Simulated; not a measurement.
# NaBeH3: one candidate of a structure search

Where does this trial cell of NaBeH3 go when cell and atoms are let free?

Computed with an electronic-structure code (DFT PBE, scalar-relativistic, plane waves, PAW, unless a step's input says otherwise).

## (1) The system as given

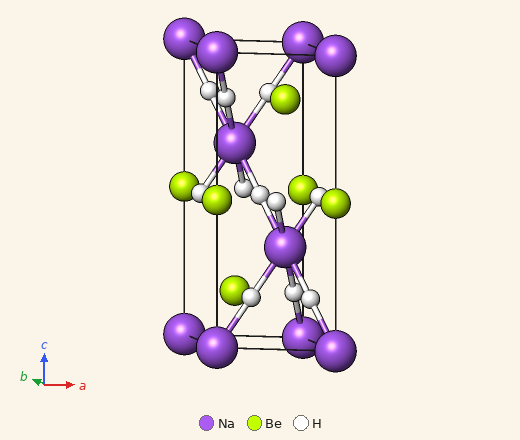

The starting structure, seen slightly off an axis (sodium purple, beryllium green, hydrogen white). Atoms on the faces are drawn again on the opposite ones. The cell drawn here is the conventional one.

Structure file:

```xyz
5
Lattice="1.8839 1.0877 3.0458 -1.8839 1.0877 3.0458 0.0000 -2.1753 3.0458" Properties=species:S:1:pos:R:3 pbc="T T T"
Na    0.0000    0.0000    0.0000
Be    0.0000    0.0000    4.5687
H     0.0000   -1.0877    1.5229
H     0.9419    0.5438    1.5229
H    -0.9419    0.5438    1.5229
```

A structure generator made this guess: random cell by space group and Wyckoff sites (R-3m, No. 166). The dimensions are guesses.

## (2) Probe: one point on a coarse mesh

input.yaml

```yaml
crystal:
  lattice:
    - [1.88388532, 1.08766169, 3.04582372]
    - [-1.88388532, 1.08766169, 3.04582372]
    - [0.0, -2.17532339, 3.04582372]
  atoms:
    - { symbol: Na, position: [0.0, 0.0, 0.0] }
    - { symbol: Be, position: [0.5, 0.5, 0.5] }
    - { symbol: H, position: [0.0, 0.0, 0.5] }
    - { symbol: H, position: [0.5, 0.0, 0.0] }
    - { symbol: H, position: [0.0, 0.5, 0.0] }
basis:
  ecutwfc: 420
kpoints:
  mp_grid: { grid: [6, 6, 6] }
hamiltonian:
  xc: pbe
scf:
  occupations: { method: gaussian, width: 0.1 }
  lower_state_search: "off"
output:
  forces: true
  stress: true
  eigenvalues: true
```

Command:

```bash
dft run input.yaml --threads 1 --pin off --max-ram 2048MiB --backend cpu --events-out ev --progress --plain --runs-dir out
```

The log of the run, shortened:

```text
Warning: RAYON_NUM_THREADS=1 ignored (pool sized by the plan → 1); use --threads N
[...]
Pseudopotentials: kind: paw
Pseudopotential: Na, paw, valence charge 9, recommended cutoff 420 eV (normal), Na.paw
Pseudopotential: Be, paw, valence charge 2, recommended cutoff 420 eV (normal), Be.paw
Pseudopotential: H, paw, valence charge 1, recommended cutoff 420 eV (normal), H.paw
Functional definition: PBE
[...]
Crystal: 5 atoms, lattice volume = 37.446 Å³
Basis set: ecut = 420 eV, 725 PW (Γ), exchange–correlation on 54×54×54 points (8 copies of the dense FFT grid, shifted against one another)
Bands: 12, of which v1, the nominal top of the filled ones, is band 7 counted from 1 (6 counted from 0)
Symmetry: 12 space group operations
Space group: R-3m (ITA 166), of the structure as read, at distance tolerance 3.3e-5 Å
k-points: 32 of 216
[...]
SCF iter   1: F=—  HF=-1622.727125 eV  |F-HF|=—  |Δ(HF+E_count)|=         —  Δρ=7.85e-3  dr2=3.81e-2  ethr=1.77e-3  ⟨swp⟩=5.5  Hψ=2346  notcnv=0
[...]
SCF iter   6: F=-1622.717506 eV  HF=-1622.717506 eV  |F-HF|=8.05e-10  |Δ(HF+E_count)|=   1.52e-8  Δρ=3.03e-6  dr2=2.86e-9  ethr=7.14e-10  ⟨swp⟩=6.8  Hψ=1658  notcnv=0
[...]
SCF converged after 6 iterations
Free energy (F): -1622.717506 eV
[...]
E sigma→0 (E₀):  -1622.716035 eV
Entropy (-TS):   -0.002942 eV (-0.588 meV/atom)
Fermi energy:    4.313659 eV
[...]
--- Forces (eV/Å), atoms counted from 1 ---
  atom   1  Na    -0.00000000     0.00000000    -0.00000000
  atom   2  Be     0.00000000    -0.00000000     0.00000000
  atom   3  H     -0.00000000     0.00000000     0.00000000
  atom   4  H     -0.00000000     0.00000000    -0.00000000
  atom   5  H      0.00000000     0.00000000     0.00000000
[...]
--- Stress (GPa, compression-positive) ---
        5.594517       0.000000       0.000000
        0.000000       5.594517      -0.000000
        0.000000      -0.000000      31.191378
  P = ⅓ Tr σ = 14.1268 GPa (141.268 kbar)
--- Band table (eV; the first three rows and the last of 32) ---
  k-point 0: bands = ["-46.8311", "-18.7823", "-18.7823", "-18.7789", "-5.1194", "5.2091", "5.2091", "8.2289", "8.2289", "9.0593", "9.2532", "13.6546"]
[...]
```

Wall time 1.3 s (1 thread of Arm Neoverse V1, shared host); peak memory 0.26 GiB.

Read-out: pressure 14.1 GPa, largest force 0.00 eV/Å, gap on this mesh none (metal). A cheap, loose relaxation comes first.

## (3) Rough relaxation on the coarse mesh

input.yaml: that of step 2 with these lines changed.

```diff
@@ -24 +24,6 @@
   eigenvalues: true
+relax:
+  adjacent_minimum: "off"
+  f_tol: 0.04
+  max_steps: 70
+  cell: { stress_tol: 0.4 }
```

Command:

```bash
dft run input.yaml --threads 1 --pin off --max-ram 2048MiB --backend cpu --events-out ev --progress --plain --runs-dir out
```

The log of the run:

```text
Warning: RAYON_NUM_THREADS=1 ignored (pool sized by the plan → 1); use --threads N
Engine: dft, aarch64-unknown-linux-gnu
Pseudopotentials: kind: paw
Pseudopotential: Na, paw, valence charge 9, recommended cutoff 420 eV (normal), Na.paw
Pseudopotential: Be, paw, valence charge 2, recommended cutoff 420 eV (normal), Be.paw
Pseudopotential: H, paw, valence charge 1, recommended cutoff 420 eV (normal), H.paw
Functional definition: PBE
  parameter kappa = 0.804
  parameter beta = 0.06672455060314922
  exchange = pbe_x(kappa = kappa, mu = beta*pi^2/3)
  correlation = pbe_c(beta = beta)
Crystal: 5 atoms, lattice volume = 37.446 Å³
Basis set: ecut = 420 eV, 725 PW (Γ), exchange–correlation on 54×54×54 points (8 copies of the dense FFT grid, shifted against one another)
Bands: 12, of which v1, the nominal top of the filled ones, is band 7 counted from 1 (6 counted from 0)
Symmetry: 12 space group operations
Space group: R-3m (ITA 166), of the structure as read, at distance tolerance 3.3e-5 Å
k-points: 32 of 216
Non-local potential: Na, projectors of the file, l = 0: 3, l = 1: 2, l = 2: 1
Non-local potential: Be, projectors of the file, l = 0: 2, l = 1: 2, l = 2: 1
Non-local potential: H, projectors of the file, l = 0: 2, l = 1: 1
PAW form: soft (Blöchl's): semilocal exchange-correlation on the pseudo side does not see the compensation charge
PAW one-centre angular grid: Na, 110 points (default); XC on 64 Gauss nodes
PAW one-centre angular grid: Be, 110 points (default); XC on 64 Gauss nodes
PAW one-centre angular grid: H, 110 points (default); XC on 64 Gauss nodes
Initial density: superposition of atomic densities (neutral atoms: chi_scale 0, normalization atom), corrected by the library's trained network
Initial wavefunctions: pseudopotential atomic-orbital guess
Functional: x = pbe(κ = 0.804, μ = 0.2195149727645171), c = pbe(β = 0.06672455060314922)
SCF iter   1: F=—  HF=-1622.727125 eV  |F-HF|=—  |Δ(HF+E_count)|=         —  Δρ=7.85e-3  dr2=3.81e-2  ethr=1.77e-3  ⟨swp⟩=5.5  Hψ=2346  notcnv=0
preconditioner: auto → none  [insulator: Δε(μ)=0.154 eV  Ē_g=10.109 eV  σ=0.100 eV  W_gap=0.57  n_scr=8 (ndim 8)  ℏωp=14.9 eV  f_vac=0.000  D(μ)=0.57/eV (n_scr^D=0)  ε∞_Penn≈3.2]
SCF iter   2: F=—  HF=-1622.717863 eV  |F-HF|=—  |Δ(HF+E_count)|=   9.26e-3  Δρ=2.67e-3  dr2=3.66e-3  ethr=2.72e-4  ⟨swp⟩=1.0  Hψ=640  notcnv=0
SCF iter   3: F=—  HF=-1622.717467 eV  |F-HF|=—  |Δ(HF+E_count)|=   3.95e-4  Δρ=6.10e-4  dr2=1.83e-4  ethr=2.61e-5  ⟨swp⟩=2.0  Hψ=422  notcnv=0
SCF iter   4: F=—  HF=-1622.717503 eV  |F-HF|=—  |Δ(HF+E_count)|=   3.53e-5  Δρ=1.50e-4  dr2=4.45e-6  ethr=1.31e-6  ⟨swp⟩=2.2  Hψ=438  notcnv=0
SCF iter   5: F=—  HF=-1622.717506 eV  |F-HF|=—  |Δ(HF+E_count)|=   3.46e-6  Δρ=2.25e-5  dr2=1.06e-7  ethr=3.18e-8  ⟨swp⟩=2.0  Hψ=453  notcnv=0
SCF iter   6: F=-1622.717506 eV  HF=-1622.717506 eV  |F-HF|=8.04e-10  |Δ(HF+E_count)|=   1.52e-8  Δρ=3.03e-6  dr2=2.87e-9  ethr=7.14e-10  ⟨swp⟩=6.8  Hψ=1659  notcnv=0
SCF 1 converged in 6 iterations: F = -1622.717506 eV  dr2 = 2.87e-9
relax step   1: F+E_penalty+E_count = -1622.71750610 eV  Δ(F+E_penalty+E_count) = +0.000e0 eV  max|allowed force component| = 1.315e-30 eV/Å  Δτ_max = 0.0000 Å  P = +14.127 GPa  Ω = 37.446 Å³  (6 SCF iters, dr2 threshold 1.00e-7 eV, accepted)
Crystal: 5 atoms, lattice volume = 39.705 Å³
Basis set: ecut = 420 eV, 773 PW (Γ), exchange–correlation on 54×54×54 points (8 copies of the dense FFT grid, shifted against one another)
Initial density: handed on by an earlier stage of this run
Initial wavefunctions: those handed on with the density
iter 1 solved again at ethr=1.79e-4 eV; its pass at ethr=3.10e-3 eV (dr2=2.50e-2 eV) is discarded
SCF iter   1: F=—  HF=-1623.042373 eV  |F-HF|=—  |Δ(HF+E_count)|=         —  Δρ=6.83e-3  dr2=2.51e-2  ethr=1.79e-4  ⟨swp⟩=1.0  Hψ=2680  notcnv=0
preconditioner: auto → none  [metal: Δε(μ)=0.016 eV  Ē_g=9.758 eV  σ=0.100 eV  W_gap=0.09  n_scr=8 (ndim 8)  ℏωp=14.4 eV  f_vac=0.000  D(μ)=1.42/eV (n_scr^D=14)]
SCF iter   2: F=—  HF=-1623.035837 eV  |F-HF|=—  |Δ(HF+E_count)|=   6.54e-3  Δρ=1.24e-3  dr2=8.47e-4  ethr=1.79e-4  ⟨swp⟩=1.6  Hψ=435  notcnv=0
SCF iter   3: F=—  HF=-1623.035649 eV  |F-HF|=—  |Δ(HF+E_count)|=   1.88e-4  Δρ=5.01e-4  dr2=1.02e-4  ethr=6.05e-6  ⟨swp⟩=1.9  Hψ=456  notcnv=0
SCF iter   4: F=—  HF=-1623.035657 eV  |F-HF|=—  |Δ(HF+E_count)|=   8.42e-6  Δρ=9.05e-5  dr2=1.73e-6  ethr=7.26e-7  ⟨swp⟩=2.0  Hψ=476  notcnv=0
SCF iter   5: F=-1623.035659 eV  HF=-1623.035659 eV  |F-HF|=3.06e-8  |Δ(HF+E_count)|=   2.18e-6  Δρ=1.62e-5  dr2=5.68e-8  ethr=3.57e-9  ⟨swp⟩=5.7  Hψ=1752  notcnv=0
SCF 2 converged in 5 iterations: F = -1623.035659 eV  dr2 = 5.68e-8
relax step   2: F+E_penalty+E_count = -1623.03565938 eV  Δ(F+E_penalty+E_count) = -3.182e-1 eV  max|allowed force component| = 9.466e-31 eV/Å  Δτ_max = 0.0000 Å  P = +8.855 GPa  Ω = 39.705 Å³  energy of the carried Pulay correction = -2.140e-3 eV  (5 SCF iters, dr2 threshold 5.00e-7 eV, accepted)
Crystal: 5 atoms, lattice volume = 41.446 Å³
Basis set: ecut = 420 eV, 821 PW (Γ), exchange–correlation on 54×54×54 points (8 copies of the dense FFT grid, shifted against one another)
iter 1 solved again at ethr=3.03e-4 eV; its pass at ethr=3.10e-3 eV (dr2=4.24e-2 eV) is discarded
SCF iter   1: F=—  HF=-1623.288288 eV  |F-HF|=—  |Δ(HF+E_count)|=         —  Δρ=8.19e-3  dr2=4.25e-2  ethr=3.03e-4  ⟨swp⟩=1.0  Hψ=2684  notcnv=0
preconditioner: auto → none  [insulator: Δε(μ)=0.139 eV  Ē_g=9.591 eV  σ=0.100 eV  W_gap=0.63  n_scr=8 (ndim 8)  ℏωp=14.1 eV  f_vac=0.000  D(μ)=0.70/eV (n_scr^D=0)  ε∞_Penn≈3.2]
SCF iter   2: F=—  HF=-1623.276603 eV  |F-HF|=—  |Δ(HF+E_count)|=   1.17e-2  Δρ=1.48e-3  dr2=1.36e-3  ethr=3.03e-4  ⟨swp⟩=1.8  Hψ=445  notcnv=0
SCF iter   3: F=—  HF=-1623.276439 eV  |F-HF|=—  |Δ(HF+E_count)|=   1.63e-4  Δρ=5.34e-4  dr2=1.32e-4  ethr=9.71e-6  ⟨swp⟩=1.8  Hψ=452  notcnv=0
SCF iter   4: F=—  HF=-1623.276471 eV  |F-HF|=—  |Δ(HF+E_count)|=   3.16e-5  Δρ=1.05e-4  dr2=2.88e-6  ethr=9.44e-7  ⟨swp⟩=2.0  Hψ=476  notcnv=0
SCF iter   5: F=-1623.276474 eV  HF=-1623.276474 eV  |F-HF|=1.19e-8  |Δ(HF+E_count)|=   3.33e-6  Δρ=6.31e-6  dr2=2.13e-8  ethr=3.57e-9  ⟨swp⟩=5.7  Hψ=1707  notcnv=0
SCF 3 converged in 5 iterations: F = -1623.276474 eV  dr2 = 2.13e-8
relax step   3: F+E_penalty+E_count = -1623.27647429 eV  Δ(F+E_penalty+E_count) = -2.408e-1 eV  max|allowed force component| = 3.944e-31 eV/Å  Δτ_max = 0.0000 Å  P = +5.117 GPa  Ω = 41.446 Å³  energy of the carried Pulay correction = -3.791e-3 eV  (5 SCF iters, dr2 threshold 5.00e-7 eV, accepted)
[... from here on, the SCF cycles and remarks between the steps are left out ...]
relax step   4: F+E_penalty+E_count = -1623.47580396 eV  Δ(F+E_penalty+E_count) = -1.993e-1 eV  max|allowed force component| = 5.285e-30 eV/Å  Δτ_max = 0.0000 Å  P = +3.398 GPa  Ω = 42.384 Å³  energy of the carried Pulay correction = -4.801e-3 eV  (4 SCF iters, dr2 threshold 5.00e-7 eV, accepted)
relax step   5: F+E_penalty+E_count = -1623.61663661 eV  Δ(F+E_penalty+E_count) = -1.408e-1 eV  max|allowed force component| = 3.379e-31 eV/Å  Δτ_max = 0.0000 Å  P = +2.255 GPa  Ω = 43.124 Å³  energy of the carried Pulay correction = -5.660e-3 eV  (4 SCF iters, dr2 threshold 5.00e-7 eV, accepted)
relax step   6: F+E_penalty+E_count = -1623.70042429 eV  Δ(F+E_penalty+E_count) = -8.379e-2 eV  max|allowed force component| = 8.677e-31 eV/Å  Δτ_max = 0.0000 Å  P = +1.243 GPa  Ω = 43.827 Å³  energy of the carried Pulay correction = -6.486e-3 eV  (4 SCF iters, dr2 threshold 5.00e-7 eV, accepted)
relax step   7: F+E_penalty+E_count = -1623.73579617 eV  Δ(F+E_penalty+E_count) = -3.537e-2 eV  max|allowed force component| = 8.415e-31 eV/Å  Δτ_max = 0.0000 Å  P = +0.066 GPa  Ω = 44.622 Å³  energy of the carried Pulay correction = -7.381e-3 eV  (5 SCF iters, dr2 threshold 5.00e-7 eV, accepted)
relax step   8: F+E_penalty+E_count = -1623.73662613 eV  Δ(F+E_penalty+E_count) = -8.300e-4 eV  max|allowed force component| = 1.998e-30 eV/Å  Δτ_max = 0.0000 Å  P = -0.110 GPa  Ω = 44.742 Å³  energy of the carried Pulay correction = -7.569e-3 eV  (4 SCF iters, dr2 threshold 5.00e-7 eV, accepted)
relax step   9: F+E_penalty+E_count = -1623.73711208 eV  Δ(F+E_penalty+E_count) = -4.859e-4 eV  max|allowed force component| = 4.628e-30 eV/Å  Δτ_max = 0.0000 Å  P = +0.020 GPa  Ω = 44.648 Å³  energy of the carried Pulay correction = -7.465e-3 eV  (3 SCF iters, dr2 threshold 5.00e-7 eV, accepted)
relax step  10: F+E_penalty+E_count = -1623.80856262 eV  Δ(F+E_penalty+E_count) = -7.145e-2 eV  max|allowed force component| = 3.576e-30 eV/Å  Δτ_max = 0.0000 Å  P = +1.464 GPa  Ω = 44.648 Å³  stress off target by 3.88e0 GPa  SCF on the basis re-selected at this cell (its energy is not comparable with the rows above)  (6 SCF iters)
relax step  11: F+E_penalty+E_count = -1623.82801527 eV  Δ(F+E_penalty+E_count) = -1.945e-2 eV  max|allowed force component| = 7.100e-31 eV/Å  Δτ_max = 0.0000 Å  P = +0.396 GPa  Ω = 45.926 Å³  energy of the carried Pulay correction = -1.124e-3 eV  (5 SCF iters, dr2 threshold 5.00e-7 eV, accepted)
relax step  12: F+E_penalty+E_count = -1623.83357888 eV  Δ(F+E_penalty+E_count) = -5.564e-3 eV  max|allowed force component| = 1.262e-30 eV/Å  Δτ_max = 0.0000 Å  P = +0.078 GPa  Ω = 46.465 Å³  energy of the carried Pulay correction = -1.709e-3 eV  (5 SCF iters, dr2 threshold 5.00e-7 eV, accepted)
relax step  13: F+E_penalty+E_count = -1623.83426504 eV  Δ(F+E_penalty+E_count) = -6.862e-4 eV  max|allowed force component| = 2.577e-30 eV/Å  Δτ_max = 0.0000 Å  P = +0.026 GPa  Ω = 46.636 Å³  energy of the carried Pulay correction = -1.926e-3 eV  (4 SCF iters, dr2 threshold 5.00e-7 eV, accepted)
Basis set: ecut = 420 eV, 909 PW (Γ), exchange–correlation on 64×64×64 points (8 copies of the dense FFT grid, shifted against one another)
iter 1 solved again at ethr=8.44e-8 eV; its pass at ethr=3.10e-3 eV (dr2=1.18e-5 eV) is discarded
SCF iter   1: F=—  HF=-1623.835627 eV  |F-HF|=—  |Δ(HF+E_count)|=         —  Δρ=4.58e-4  dr2=4.76e-6  ethr=8.44e-8  ⟨swp⟩=2.9  Hψ=3268  notcnv=0
preconditioner: auto → none  [metal: Δε(μ)=0.068 eV  Ē_g=9.255 eV  σ=0.100 eV  W_gap=0.37  n_scr=8 (ndim 8)  ℏωp=13.3 eV  f_vac=0.000  D(μ)=2.59/eV (n_scr^D=22)]
SCF iter   2: F=—  HF=-1623.836312 eV  |F-HF|=—  |Δ(HF+E_count)|=   6.85e-4  Δρ=2.27e-4  dr2=1.14e-6  ethr=3.40e-8  ⟨swp⟩=2.0  Hψ=510  notcnv=0
SCF iter   3: F=—  HF=-1623.836502 eV  |F-HF|=—  |Δ(HF+E_count)|=   1.90e-4  Δρ=9.33e-5  dr2=1.62e-7  ethr=8.17e-9  ⟨swp⟩=2.0  Hψ=479  notcnv=0
SCF iter   4: F=-1623.836540 eV  HF=-1623.836540 eV  |F-HF|=4.10e-9  |Δ(HF+E_count)|=   3.75e-5  Δρ=2.76e-6  dr2=2.98e-9  ethr=2.29e-11  ⟨swp⟩=3.0  Hψ=1539  notcnv=0
SCF 14 converged in 4 iterations: F = -1623.836540 eV  dr2 = 2.98e-9
relax step  14: F+E_penalty+E_count = -1623.83653996 eV  Δ(F+E_penalty+E_count) = -2.275e-3 eV  max|allowed force component| = 6.837e-31 eV/Å  Δτ_max = 0.0000 Å  P = +0.027 GPa  Ω = 46.636 Å³  stress off target by 1.30e-1 GPa  SCF on the basis re-selected at this cell (its energy is not comparable with the rows above)  (4 SCF iters)
basis re-selected at this cell: Δ(F+E_penalty+E_count) = -2.275e-3 eV, ΔP = +0.001 GPa vs the last step (what re-selecting the basis moved, of the pressure what is left beyond the Pulay correction that the steps carried, after the strain that the cell walked since its last selection, with what the two solves' SCF thresholds leave and, on support functions, any second-order correction that the steps lacked; it is no measure of the basis error at this ecutwfc). The dense FFT grid was sized anew with the basis: this SCF ran on 32×32×32 points, the steps before it on 30×30×30, so part of this shift can come from that change (see relax.cell in the input reference). This SCF's stress stands 1.30e-1 GPa from its target on what of the cell is left free (relax.cell.stress_tol is 4.00e-1 GPa) and its largest allowed force component is 6.84e-31 eV/Å (relax.f_tol is 4.00e-2 eV/Å): within both
SCF converged after 4 iterations
Free energy (F): -1623.836540 eV
Harris-Foulkes:  -1623.836540 eV  (|F-HF|=4.10e-9)
Internal energy: -1623.823580 eV  (E = F + TS)
E sigma→0 (E₀):  -1623.830060 eV
Entropy (-TS):   -0.012960 eV (-2.592 meV/atom)
Fermi energy:    3.074179 eV
--- Per-component energies (eV) ---
  E_band       = -228.660856
  E_kinetic    = 177.906819
  E_local      = -1400.144837  (includes V_loc(G=0)·N_el)
  E_nonlocal   = 123.911954
  E_hartree    = 507.868997
  E_xc         = -83.854877
  E_vxc        = -103.463031  (∫ρ·V_xc dr)
  E_paw        = -323.828219  (= ΣΔE_a)
  E_vpaw       = -42.606823  (= ΣTr[D̂ρ^β])
  E_aug_tail   = -0.003406  (compensation charges beyond the density's cutoff)
  E_ewald      = -625.680013
  E_smearing   = -0.012960  (= −TS)
  E_closure    = -0.000000  (closes the sum)
  Σ components = -1623.836540   (vs F -1623.836540, Δ=0.00e0)
--- Forces (eV/Å), atoms counted from 1 ---
  atom   1  Na     0.00000000     0.00000000     0.00000000
  atom   2  Be     0.00000000     0.00000000     0.00000000
  atom   3  H     -0.00000000     0.00000000     0.00000000
  atom   4  H      0.00000000    -0.00000000    -0.00000000
  atom   5  H     -0.00000000     0.00000000     0.00000000
  max |Σ_I F_I| component: 1.84e-30 eV/Å
--- Stress (GPa, compression-positive) ---
       -0.024049      -0.000000       0.000000
       -0.000000      -0.024049      -0.000000
        0.000000      -0.000000       0.129707
  P = ⅓ Tr σ = 0.0272 GPa (0.272 kbar)
--- Band table (eV; the first three rows and the last of 32) ---
  k-point 0: bands = ["-49.0591", "-20.9885", "-20.9885", "-20.9494", "-6.2134", "4.1690", "4.5951", "5.2350", "5.2350", "7.6594", "7.6594", "13.2276"]
  k-point 1: bands = ["-49.0585", "-21.0003", "-20.9911", "-20.9482", "-5.8341", "2.9817", "4.0185", "4.1395", "5.4511", "8.3801", "9.4638", "11.4755"]
  k-point 2: bands = ["-49.0573", "-21.0237", "-20.9965", "-20.9458", "-4.7394", "0.0293", "3.0399", "4.4046", "6.3303", "8.7388", "9.5101", "12.4832"]
  k-point 31: bands = ["-49.0590", "-20.9890", "-20.9890", "-20.9605", "-5.7759", "0.5200", "5.2692", "5.2692", "7.4224", "7.4224", "10.5473", "12.2117"]
--- Relaxed structure (12 steps of the walk, 12 accepted, 2 SCFs on fresh bases) ---
  F+E_penalty+E_count = -1623.83653996 eV   max|allowed force component| = 6.837e-31 eV/Å   (the final SCF, on the basis selected at the relaxed cell)
  cell:  # Å, volume = 46.6364 Å³
    - [1.7890432572317272, 1.032904603852986, 4.206226885034131]
    - [-1.7890432572317272, 1.032904603852986, 4.206226885034131]
    - [-2.5718350089865686e-33, -2.0658092146108817, 4.206226883338524]
  atoms:
    - { symbol: Na, position: [-4.3887570036420724e-35, -1.495137893692651e-34, -1.4654791996010767e-34] }
    - { symbol: Be, position: [0.49999999999999994, 0.49999999999999994, 0.5] }
    - { symbol: H, position: [0.0, 0.0, 0.5] }
    - { symbol: H, position: [0.49999999999999994, 0.0, 0.0] }
    - { symbol: H, position: [0.0, 0.49999999999999994, 0.0] }
```

Wall time 20 s (1 thread of Arm Neoverse V1, shared host); peak memory 0.31 GiB.

The steps of the relaxation:

| step | E - E(step 1) (eV/cell) | largest force component (eV/Å) | pressure (GPa) | volume (Å³) |
| --- | --- | --- | --- | --- |
| 1 | 0.0000 | 0.0000 | 14.13 | 37.45 |
| 2 | -0.3182 | 0.0000 | 8.85 | 39.71 |
| 3 | -0.5590 | 0.0000 | 5.12 | 41.45 |
| 4 | -0.7583 | 0.0000 | 3.40 | 42.38 |
| 5 | -0.8991 | 0.0000 | 2.26 | 43.12 |
| 6 | -0.9829 | 0.0000 | 1.24 | 43.83 |
| 7 | -1.0183 | 0.0000 | 0.07 | 44.62 |
| 8 | -1.0191 | 0.0000 | -0.11 | 44.74 |
| 9 | -1.0196 | 0.0000 | 0.02 | 44.65 |
| 10 | -1.0911 | 0.0000 | 1.46 | 44.65 |
| 11 | -1.1105 | 0.0000 | 0.40 | 45.93 |
| 12 | -1.1161 | 0.0000 | 0.08 | 46.47 |
| 13 | -1.1168 | 0.0000 | 0.03 | 46.64 |
| 14 | -1.1190 | 0.0000 | 0.03 | 46.64 |

Step 1 is the start. Steps 10, 14 each repeat the geometry before them on a plane-wave basis chosen anew, so the energy can jump there without any move.

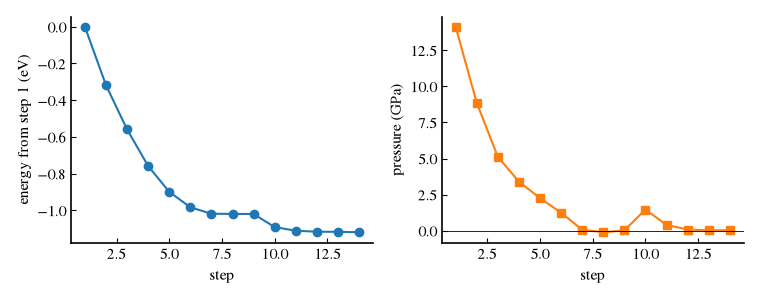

Energy and pressure along the relaxation.

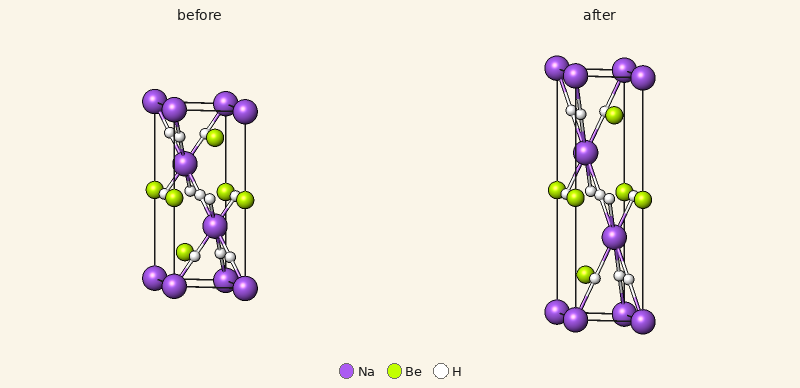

The structure before (left) and after (right) the relaxation, drawn at the same scale.

Lengths and angles in the start's conventional setting:

|  | before | after | change |
| --- | --- | --- | --- |
| a (Å) | 3.768 | 3.578 | -5.0 % |
| b (Å) | 3.768 | 3.578 | -5.0 % |
| c (Å) | 9.137 | 12.619 | +38.1 % |
| volume (Å³/atom) | 7.49 | 9.33 | +24.5 % |
| shortest distance (Å) | 1.871 | 1.789 | -4.4 % |
| space group (0.01 Å) | R-3m | R-3m | same |

Forces and stress were held to the start's 12 operations: a distortion of lower symmetry was not tested.

[end of part 1 of 2]
